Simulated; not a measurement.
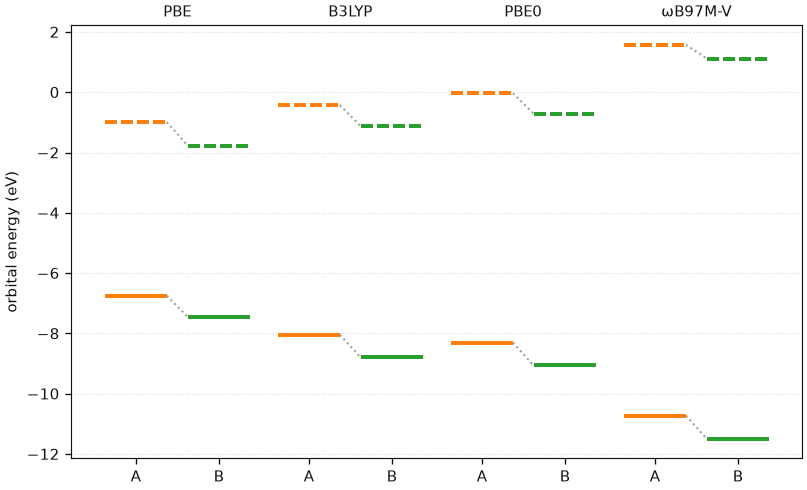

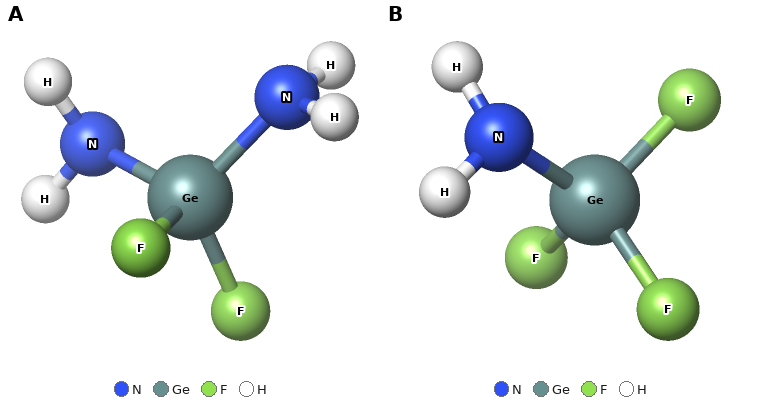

One change: A, GeN₂H₄F₂ (SMILES [NH2][Ge]([NH2])([F])[F]), becomes B, GeNH₂F₃ (SMILES [NH2][Ge]([F])([F])[F]). NH₂ on Ge is replaced by F. HOMO (solid) and LUMO (dashed) computed in def2-TZVPP at PBE0-D4/def2-TZVP geometries, both minima by their frequencies, gas phase. Empty levels above zero depend strongly on the basis.

Question: What does the change do to HOMO and LUMO?

Answer: PBE: the HOMO falls by 0.70 eV, the LUMO falls by 0.78 eV, and the separation goes from 5.76 to 5.68 eV. B3LYP: the HOMO falls by 0.75 eV, the LUMO falls by 0.70 eV, and the separation goes from 7.62 to 7.67 eV. PBE0: the HOMO falls by 0.76 eV, the LUMO falls by 0.68 eV, and the separation goes from 8.27 to 8.35 eV. ωB97M-V: the HOMO falls by 0.76 eV, the LUMO falls by 0.46 eV, and the separation goes from 12.30 to 12.61 eV.

Question: Do the functionals agree on the effect?

Answer: They agree on the direction for both levels; the HOMO shift lies between −0.76 and −0.70 eV and the LUMO shift between −0.78 and −0.46 eV, while the separations themselves differ by up to 6.9 eV between functionals.
